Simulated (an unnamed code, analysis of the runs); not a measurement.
# Scatterers in a linear Pt chain, part 4 of 6

Wanted: T(E), conductance and thermopower of the chain with each of a few defects.

unnamed code; DFT PBE, plane waves, PAW; relaxation of a chain's period (the session's first sound run).

So far, transmission at the energy nearest the Fermi level, one spin: step 5 (transmission between the leads, 15 atoms, defect HH set …) 1.01. Also conductance of the lead as this run defines it (G₀): step 3 (bands of the perfect wire) 4.00.

## Step 7: Relaxing the junction, 17 atoms, defect CCCC set into the chain

This step: DFT PBE, plane waves, PAW; relaxation of a junction in a chain, ends held (unnamed code).

System of this step: linear Pt chain, CCCC set into the chain. The cell holds 17 atoms: 13 Pt and 4 C. Cell: a = 7.500 Å, b = 7.500 Å, c = 35.878 Å, α = 90.0°, β = 90.0°, γ = 90.0°. Regions: held atoms, 7 atoms (7 Pt); free atoms, 10 atoms (6 Pt and 4 C). Vacuum lies along a and b. The structure's axis is c.

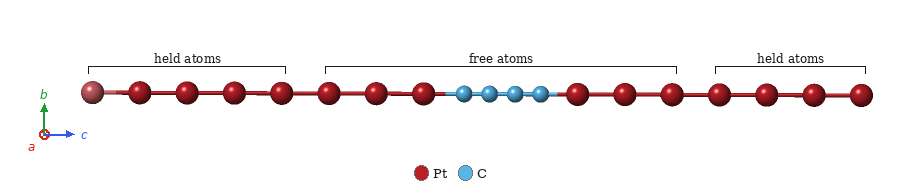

The cell of this step (platinum red, carbon blue). Some periodic images of atoms are drawn too.

10 atoms at the defect are free to relax, while 7 stay where the perfect chain has them, so that the ends still repeat as a lead.

File input.yaml:

```yaml
crystal:
  lattice:
    - [7.5, 0.0, 0.0]
    - [0.0, 7.5, 0.0]
    - [0.0, 0.0, 35.8781104026]
  atoms:
    - { symbol: Pt, position: [0.5, 0.5, 0.0] }
    - { symbol: Pt, position: [0.5, 0.5, 0.065541807] }
    - { symbol: Pt, position: [0.5, 0.5, 0.131083614] }
    - { symbol: Pt, position: [0.5, 0.5, 0.196625421] }
    - { symbol: Pt, position: [0.5, 0.5, 0.262167228] }
    - { symbol: Pt, position: [0.5, 0.5, 0.327709035] }
    - { symbol: Pt, position: [0.5, 0.5, 0.393250842] }
    - { symbol: Pt, position: [0.5, 0.5, 0.606749158] }
    - { symbol: Pt, position: [0.5, 0.5, 0.672290965] }
    - { symbol: Pt, position: [0.5, 0.5, 0.737832772] }
    - { symbol: Pt, position: [0.5, 0.5, 0.803374579] }
    - { symbol: Pt, position: [0.5, 0.5, 0.868916386] }
    - { symbol: Pt, position: [0.5, 0.5, 0.934458193] }
    - { symbol: C, position: [0.5, 0.5, 0.449385347] }
    - { symbol: C, position: [0.5, 0.5, 0.484782975] }
    - { symbol: C, position: [0.5, 0.5, 0.520180603] }
    - { symbol: C, position: [0.5, 0.5, 0.555578231] }
kpoints:
  mp_grid: { grid: [1, 1, 2] }
scf:
  occupations: { method: fermi_dirac, width: 0.05 }
hamiltonian:
  xc: pbe
relax:
  constraints: [{ sites: [0, 1, 2, 3, 10, 11, 12] }]
  f_tol: 0.03
  max_steps: 40
```

Launch:

```console
$ dft run input.yaml --threads 4 --pin off --max-ram 8192MiB --backend cpu --events-out ev --progress --plain --runs-dir out
```

Numbers of over 12 decimals in the logs are rounded to 6 here.

Output:

```text
[...]
Crystal: 17 atoms, lattice volume = 2018.144 Å³
Basis set: ecut = 420 eV, 39455 PW (Γ), exchange–correlation on 108×108×480 points (8 copies of the dense FFT grid, shifted against one another)
Bands: 150, of which v1, the nominal top of the filled ones, is band 125 counted from 1 (124 counted from 0)
Symmetry: 8 space group operations
[...]
k-points: 2
[...]
SCF iter   1: F=—  HF=-163763.891097 eV  |F-HF|=—  |Δ(HF+E_count)|=         —  Δρ=7.30e-3  dr2=1.74e0  ethr=1.77e-3  ⟨swp⟩=6.5  Hψ=1161  notcnv=0  defer=2
[...]
SCF iter   8: F=-163763.868732 eV  HF=-163763.868742 eV  |F-HF|=9.78e-6  |Δ(HF+E_count)|=   4.38e-6  Δρ=1.51e-5  dr2=1.10e-5  ethr=9.00e-9  ⟨swp⟩=4.0  Hψ=930  notcnv=0
SCF 1 converged in 8 iterations: F = -163763.868732 eV  dr2 = 1.10e-5
[...]
relax step   1: F+E_penalty+E_count = -163763.86873225 eV  Δ(F+E_penalty+E_count) = +0.000e0 eV  max|allowed force component| = 2.950e0 eV/Å  Δτ_max = 0.0000 Å  (8 SCF iters, dr2 threshold 2.25e-5 eV, accepted)
[...]
SCF iter   7: F=-163764.200165 eV  HF=-163764.200193 eV  |F-HF|=2.74e-5  |Δ(HF+E_count)|=   2.95e-6  Δρ=2.53e-5  dr2=3.37e-5  ethr=4.00e-8  ⟨swp⟩=3.0  Hψ=1065  notcnv=0
SCF 2 converged in 7 iterations: F = -163764.200165 eV  dr2 = 3.37e-5
[...]
relax step   2: F+E_penalty+E_count = -163764.20016515 eV  Δ(F+E_penalty+E_count) = -3.314e-1 eV  max|allowed force component| = 1.503e0 eV/Å  Δτ_max = 0.1074 Å  (7 SCF iters, dr2 threshold 1.00e-4 eV, accepted)
SCF iter   1: F=—  HF=-163764.267707 eV  |F-HF|=—  |Δ(HF+E_count)|=         —  Δρ=3.12e-3  dr2=3.99e-1  ethr=3.61e-4  ⟨swp⟩=3.0  Hψ=546  notcnv=0  defer=21
[...]
SCF iter   6: F=-163764.234412 eV  HF=-163764.234444 eV  |F-HF|=3.24e-5  |Δ(HF+E_count)|=   1.95e-5  Δρ=2.99e-5  dr2=4.36e-5  ethr=4.00e-8  ⟨swp⟩=3.0  Hψ=1102  notcnv=0
SCF 3 converged in 6 iterations: F = -163764.234412 eV  dr2 = 4.36e-5
[...]
relax step   3: F+E_penalty+E_count = -163764.23441193 eV  Δ(F+E_penalty+E_count) = -3.425e-2 eV  max|allowed force component| = 7.735e-1 eV/Å  Δτ_max = 0.0562 Å  (6 SCF iters, dr2 threshold 1.00e-4 eV, accepted)
[...]
relax step   4: F+E_penalty+E_count = -163764.23523142 eV  Δ(F+E_penalty+E_count) = -8.195e-4 eV  max|allowed force component| = 4.110e-1 eV/Å  Δτ_max = 0.0240 Å  (6 SCF iters, dr2 threshold 1.00e-4 eV, accepted)
[...]
relax step   5: F+E_penalty+E_count = -163764.24022434 eV  Δ(F+E_penalty+E_count) = -4.993e-3 eV  max|allowed force component| = 8.822e-3 eV/Å  Δτ_max = 0.0158 Å  (6 SCF iters, dr2 threshold 4.47e-5 eV, accepted)
[...]
SCF iter   4: F=-163764.240230 eV  HF=-163764.240230 eV  |F-HF|=3.61e-8  |Δ(HF+E_count)|=   3.44e-7  Δρ=1.14e-6  dr2=5.79e-8  ethr=4.00e-11  ⟨swp⟩=4.0  Hψ=1130  notcnv=0
SCF 6 converged in 4 iterations: F = -163764.240230 eV  dr2 = 5.79e-8
relax step   6: F+E_penalty+E_count = -163764.24022975 eV  Δ(F+E_penalty+E_count) = -5.409e-6 eV  max|allowed force component| = 8.441e-3 eV/Å  Δτ_max = 0.0000 Å  (4 SCF iters, accepted)
SCF converged after 4 iterations
Free energy (F): -163764.240230 eV
[...]
Internal energy: -163764.060726 eV  (E = F + TS)
E sigma→0 (E₀):  -163764.150478 eV
Entropy (-TS):   -0.179503 eV (-10.559 meV/atom)
Fermi energy:    -3.117301 eV
[...]
--- Forces (eV/Å), atoms counted from 1 ---
  atom   1  Pt    -0.00000000     0.00000000     0.00037967
  atom   2  Pt     0.00000000     0.00000000     0.14691158
  atom   3  Pt    -0.00000000     0.00000000     0.08800719
  atom   4  Pt     0.00000000     0.00000000    -0.06156048
  atom   5  Pt     0.00000000     0.00000000    -0.00530134
  atom   6  Pt     0.00000000     0.00000000     0.00609150
  atom   7  Pt     0.00000000     0.00000000    -0.00844083
  atom   8  Pt    -0.00000000     0.00000000    -0.00401978
  atom   9  Pt     0.00000000     0.00000000    -0.00672235
  atom  10  Pt    -0.00000000     0.00000000     0.00336972
  atom  11  Pt    -0.00000000     0.00000000     0.07117567
  atom  12  Pt     0.00000000     0.00000000    -0.08779019
  atom  13  Pt     0.00000000     0.00000000    -0.14648308
  atom  14  C     -0.00000000     0.00000000     0.00533991
  atom  15  C     -0.00000000     0.00000000    -0.00349240
  atom  16  C      0.00000000     0.00000000     0.00641852
  atom  17  C      0.00000000     0.00000000    -0.00391322
  max |Σ_I F_I| component: 2.99e-5 eV/Å
--- Relaxed structure (6 steps of the walk, 6 accepted, 0 SCFs on fresh bases) ---
  F+E_penalty+E_count = -163764.24022975 eV   max|allowed force component| = 8.441e-3 eV/Å
  atoms:
    - { symbol: Pt, position: [0.5, 0.5, 0.0] }
    - { symbol: Pt, position: [0.5, 0.5, 0.065542] }
    - { symbol: Pt, position: [0.5, 0.5, 0.131084] }
    - { symbol: Pt, position: [0.5, 0.5, 0.196625421] }
    - { symbol: Pt, position: [0.5, 0.5, 0.262089] }
    - { symbol: Pt, position: [0.5, 0.5, 0.328365] }
    - { symbol: Pt, position: [0.5, 0.5, 0.395368] }
    - { symbol: Pt, position: [0.5, 0.5, 0.604688] }
    - { symbol: Pt, position: [0.5, 0.5, 0.671672] }
    - { symbol: Pt, position: [0.5, 0.5, 0.737930] }
    - { symbol: Pt, position: [0.5, 0.5, 0.803375] }
    - { symbol: Pt, position: [0.5, 0.5, 0.868916386] }
    - { symbol: Pt, position: [0.5, 0.5, 0.934458193] }
    - { symbol: C, position: [0.5, 0.5, 0.446114] }
    - { symbol: C, position: [0.5, 0.5, 0.482006] }
    - { symbol: C, position: [0.5, 0.5, 0.518042] }
    - { symbol: C, position: [0.5, 0.5, 0.553935] }
```

The job ended after 18 s (4 threads of AMD EPYC 9R45, shared host; peak memory 2.9 GiB; 68 s of CPU time).

Step by step:

```csv
step,energy less that of the first step (eV),largest force component (eV/Å)
1,0.0000,2.9504
2,-0.3314,1.5033
3,-0.3657,0.7735
4,-0.3665,0.4110
5,-0.3715,0.0088
6,-0.3715,0.0084
```

Forces are held to the 8 operations that the run works with; a distortion that breaks them can't arise in this run.

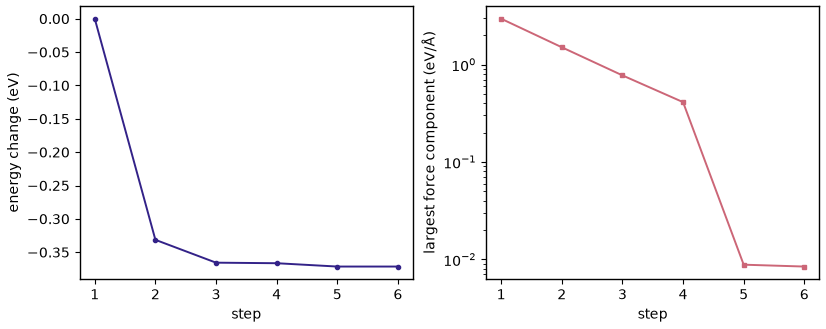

Energy and largest force along the relaxation.

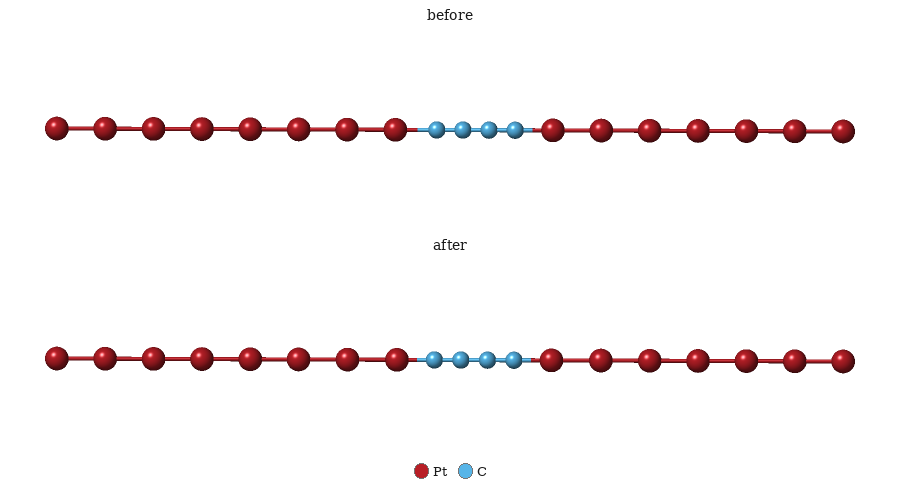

The structure before and after the relaxation, drawn at the same scale.

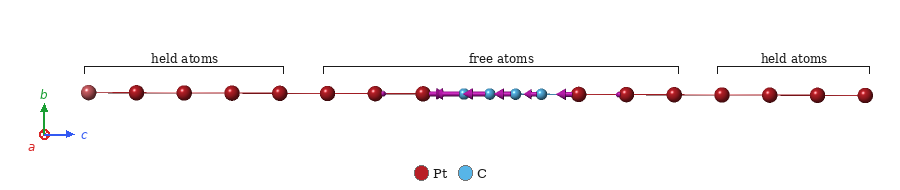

Displacements in the relaxation, exaggerated; the longest in the cell stands for 0.12 Å. Some periodic images of atoms are drawn too.

The atoms that moved most (Å):

```csv
atom,dx,dy,dz,length
C14,0.000,0.000,-0.117,0.117
C15,0.000,0.000,-0.100,0.100
C16,0.000,0.000,-0.077,0.077
Pt7,0.000,0.000,0.076,0.076
Pt8,0.000,0.000,-0.074,0.074
C17,0.000,0.000,-0.059,0.059
Pt6,0.000,0.000,0.024,0.024
Pt9,0.000,0.000,-0.022,0.022
```

This step gave:

```yaml
energy_at_zero_smearing: -163764.1505 eV
```

The largest force component on a free atom ends at 0.008 eV/Å, under the limit of 0.03. The first C ends nearest to C at 1.29 Å and Pt at 1.82 Å.

## Step 8: Transmission between the leads, 17 atoms, defect CCCC set into the chain

This step: DFT PBE, plane waves, PAW; transmission of a junction in a chain (unnamed code).

The transmission is computed for this geometry in the same way.

File input.yaml:

```yaml
crystal:
  lattice:
    - [7.5, 0.0, 0.0]
    - [0.0, 7.5, 0.0]
    - [0.0, 0.0, 35.8781104026]
  atoms:
    - { symbol: Pt, position: [0.5, 0.5, 0.0] }
    - { symbol: Pt, position: [0.5, 0.5, 0.065541807] }
    - { symbol: Pt, position: [0.5, 0.5, 0.131083614] }
    - { symbol: Pt, position: [0.5, 0.5, 0.196625421] }
    - { symbol: Pt, position: [0.5, 0.5, 0.262088672] }
    - { symbol: Pt, position: [0.5, 0.5, 0.3283646395] }
    - { symbol: Pt, position: [0.5, 0.5, 0.3953682336] }
    - { symbol: Pt, position: [0.5, 0.5, 0.6046879063] }
    - { symbol: Pt, position: [0.5, 0.5, 0.6716721858] }
    - { symbol: Pt, position: [0.5, 0.5, 0.7379297575] }
    - { symbol: Pt, position: [0.5, 0.5, 0.803374579] }
    - { symbol: Pt, position: [0.5, 0.5, 0.868916386] }
    - { symbol: Pt, position: [0.5, 0.5, 0.934458193] }
    - { symbol: C, position: [0.5, 0.5, 0.4461140959] }
    - { symbol: C, position: [0.5, 0.5, 0.4820060515] }
    - { symbol: C, position: [0.5, 0.5, 0.5180422474] }
    - { symbol: C, position: [0.5, 0.5, 0.5539351346] }
kpoints:
  mp_grid: { grid: [1, 1, 4] }
scf:
  occupations: { method: fermi_dirac, width: 0.05 }
hamiltonian:
  xc: pbe
output:
  transmission:
    e_range: [-2, 2]
    de: 0.035
    kmesh: [1, 1]
    reduced_basis: true
    leads: [[12, 0]]
  dos: { projected: true, e_range: [-4, 3] }
  write_potential: true
  write_density: true
  volumetric_format: npy
```

Output:

```text
[...]
Crystal: 17 atoms, lattice volume = 2018.144 Å³
Basis set: ecut = 420 eV, 39455 PW (Γ)
Bands: 150, of which v1, the nominal top of the filled ones, is band 125 counted from 1 (124 counted from 0)
Symmetry: 8 space group operations
[...]
k-points: 3 of 4 (time reversal used)
[...]
SCF iter   1: F=—  HF=-163764.279611 eV  |F-HF|=—  |Δ(HF+E_count)|=         —  Δρ=6.71e-3  dr2=1.06e0  ethr=1.77e-3  ⟨swp⟩=6.3  Hψ=1732  notcnv=0  defer=3
[...]
SCF iter  11: F=-163764.253315 eV  HF=-163764.253315 eV  |F-HF|=1.32e-8  |Δ(HF+E_count)|=   7.11e-8  Δρ=8.04e-7  dr2=4.29e-8  ethr=4.00e-11  ⟨swp⟩=12.3  Hψ=1446  notcnv=0
SCF 1 converged in 11 iterations: F = -163764.253315 eV  dr2 = 4.29e-8
[...]
transmission: 45 of 270 steps passed
transmission: 90 of 270 steps passed
[...]
transmission: 270 of 270 steps passed
[...]
SCF converged after 11 iterations
Free energy (F): -163764.253315 eV
[...]
Internal energy: -163764.084191 eV  (E = F + TS)
E sigma→0 (E₀):  -163764.168753 eV
Entropy (-TS):   -0.169124 eV (-9.948 meV/atom)
Fermi energy:    -3.097700 eV
[...]
--- Band table (eV) ---
  k-point 0: bands = [... 121 lower, -3.5792, -3.3957, -3.3816, -3.0702, -2.9927, -2.8157, -2.7672, -2.7672, ... 21 higher]
  k-point 1: bands = [... 121 lower, -3.4707, -3.3995, -3.3753, -3.0763, -2.9927, -2.9824, -2.9824, -2.8162, ... 21 higher]
  k-point 2: bands = [... 121 lower, -3.3705, -3.2615, -3.2615, -3.1851, -3.1851, -3.0823, -2.9927, -2.8165, ... 21 higher]
--- Transmission ---
  basis      : 497 plane waves across, 45 finite elements along
  points     : 1, standing for a mesh of 1 x 1
[...]
filled         : 43.2 meV under the level at which it is neutral
    channels       : 4.000000e0 a spin
[...]
junction   : crystal 0 to crystal 0, 0.48 to 34.00 Å
    transmission   : 1.955447e0 a spin
[...]
conductance    : 2.6926e14 S/m² at 300 K (2.6927e14 on every other energy)
[...]
resistance     : 1.8990e-3 Ω µm² beyond half of each lead's own
```

It took 26 s on 4 threads; peak memory 3.4 GiB; 94 s of CPU time.

Numbers from this step:

```yaml
energy_at_zero_smearing: -163764.1688 eV
transmission_at_the_energy_nearest_the_fermi_level_one_spin: 1.955
step_of_the_lead_s_hamiltonian: 85.5 meV
conductance_of_the_junction: 1.955 G₀
```

Transmission, one spin against energy, zero at the Fermi level:

```csv
energy (eV),"transmission, one spin"
-2.0000,1.63
-1.7550,1.56
-1.5100,1.58
-1.2650,1.63
-0.9850,1.61
-0.7400,1.55
-0.4950,1.60
-0.2500,1.79
-0.0050,1.96
0.2400,2.00
0.4150,2.00
0.4850,2.00
0.7650,0.989
1.0100,0.00108
1.2550,9.8e-4
1.5000,9.3e-4
1.7450,9.0e-4
```

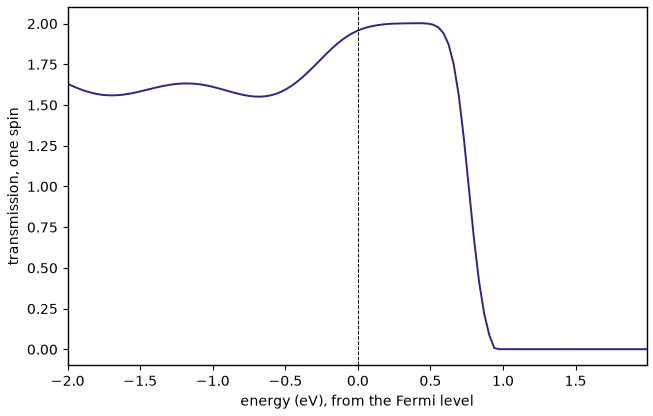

Transmission, one spin, plotted against energy.

Open channels of the lead, one spin against energy, zero at the Fermi level:

```csv
energy (eV),"open channels of the lead, one spin"
-2.0000,3
-1.7550,3
-1.5100,6
-1.2650,6
-0.9850,6
-0.7400,6
-0.4950,6
-0.2500,4
-0.0050,4
0.2400,4
0.4850,3
0.7650,3
1.0100,1
1.2550,1
1.5000,1
1.7450,1
```

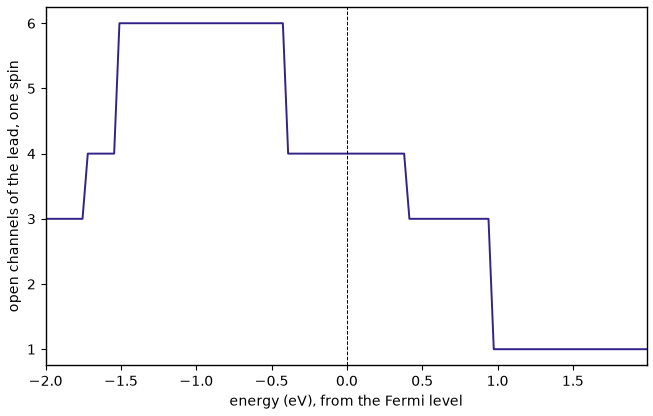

Open channels of the lead, one spin against energy.

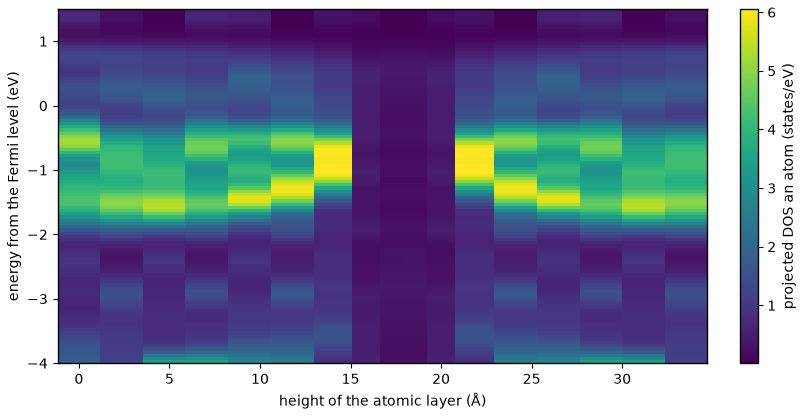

Projected DOS an atom over height of the atomic layer and energy from the Fermi level.  broadened by a Gaussian of 0.15 eV, since few k-points sample the long cell.

The conductance is 1.95 G₀, with 4 channels a spin open in the lead. The lead's Hamiltonian steps by 85.5 meV, which the program calls too much for a lead.

## Step 9: Conductance and thermopower from T(E), 17 atoms

This step: Landauer integrals over the computed T(E), interpolated linearly between its energies (analysis of the runs above).

This step gave:

| Quantity | Value |
| --- | --- |
| conductance at 300 K, interpolated from T(E) | 1.954 G₀ |
| thermopower at 300 K | -1.476 μV/K |
| Lorenz number over L0 | 0.9952 |

T(E) held rigid; rough near sharp steps of T(E). Conductance at 300 K against shift of the leads' level:

```csv
shift of the leads' level (eV),conductance at 300 K (G₀)
-1.6,1.57
-1.4,1.60
-1.2,1.63
-1.0,1.61
-0.8,1.57
-0.6,1.56
-0.4,1.66
-0.2,1.83
0.0,1.95
0.2,2.00
0.4,2.00
0.6,1.89
0.8,0.715
1.0,0.00918
```

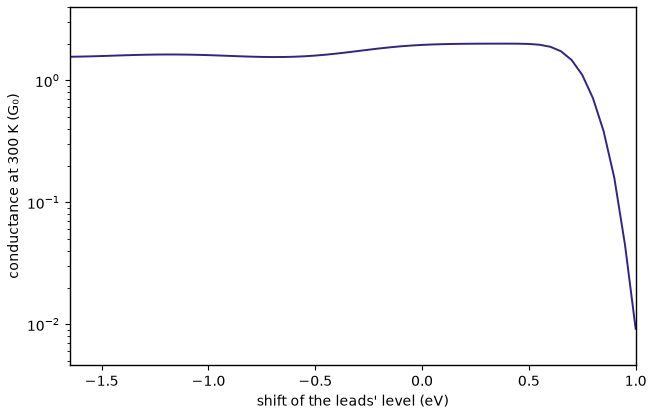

Conductance at 300 K, plotted against shift of the leads' level.

T(E) held rigid; rough near sharp steps of T(E). The thermopower at 300 K by shift of the leads' level:

```csv
shift of the leads' level (eV),thermopower at 300 K (μV/K)
-1.65,-0.281
-1.50,-0.917
-1.35,-0.796
-1.20,-0.106
-1.05,0.722
-0.85,1.03
-0.70,0.107
-0.55,-1.62
-0.40,-3.22
-0.25,-3.57
-0.10,-2.47
0.05,-1.06
0.20,-0.299
0.40,0.0886
0.55,3.82
0.70,31.2
0.85,106
1.00,336
```

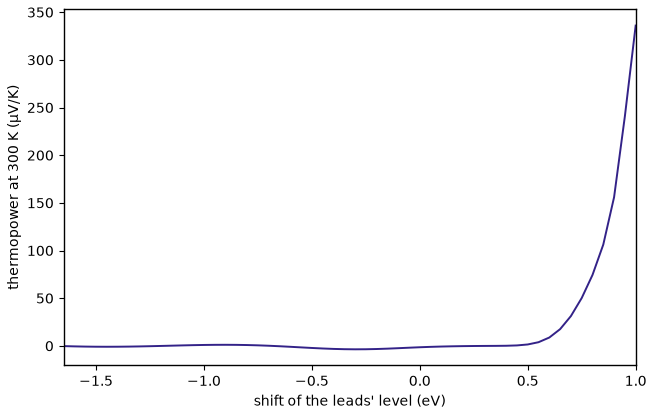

Thermopower at 300 K, plotted against shift of the leads' level.

The two levels move by half the bias each and T(E) is held rigid. The current from the zero-bias T(E) by bias:

```csv
bias (V),current from the zero-bias T(E) (μA)
0.000,0
0.100,15.1
0.200,30.2
0.300,45.2
0.400,60.1
0.500,74.9
0.600,89.4
0.700,104
0.800,118
0.900,132
1.000,146
1.100,160
1.200,174
1.300,187
1.400,199
1.500,210
1.600,220
1.700,228
1.800,235
1.900,241
2.000,248
```

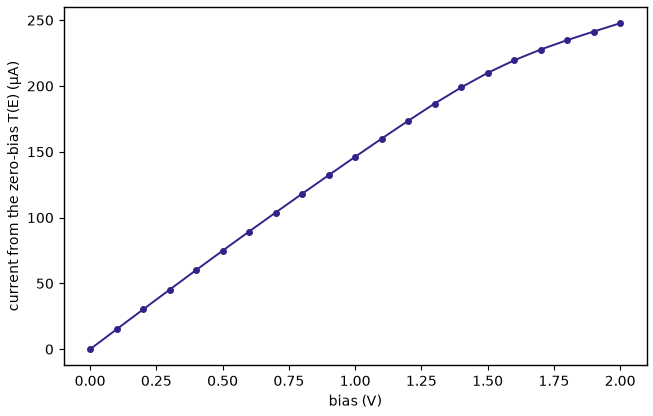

Current from the zero-bias T(E) against bias.

The thermopower is -1.48 μV/K. The Lorenz ratio is 1.00, where the Wiedemann-Franz law gives 1. Moving the level by up to 0.1 eV either way gives -2.5 to -0.73 μV/K.

[end of part 4 of 6]

[Logs are printed without paths, hosts, clocks, repeated set-up lines and the standing remarks that a program may print on its own settings, such as how far it seeks lower states.]

[Hosts, paths, dates, database ids (printed as entryN), source tags and the programs' standing remarks are cut or masked in the printed files.]
